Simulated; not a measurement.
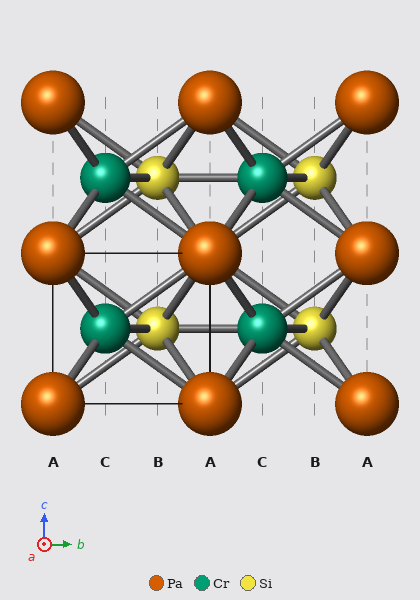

The picture looks along a close-packed row of the hexagonal mesh; c points upwards. The dashed lines mark the three columns A (0, 0), B (1/3, 2/3) and C (2/3, 1/3). The sequence starts with the first layer at or above the cell's origin.

PaCrSi: coordinates from a relaxation at fixed volume with the program, DFT PBEsol, scalar-relativistic, plane waves, PAW; the starting structure was generated, so it need not be a known form of this composition.

Q: Give the sequence of layers in one repeat, with element and column.

A: Pa(A) – Si(B)+Cr(C) (two layers in 3.49 Å).

Timing: the PBEsol fixed-volume relaxation behind this (3 atoms in its input) needed 46 s (wall time) on 4 threads (processor not recorded). The program was a development build.
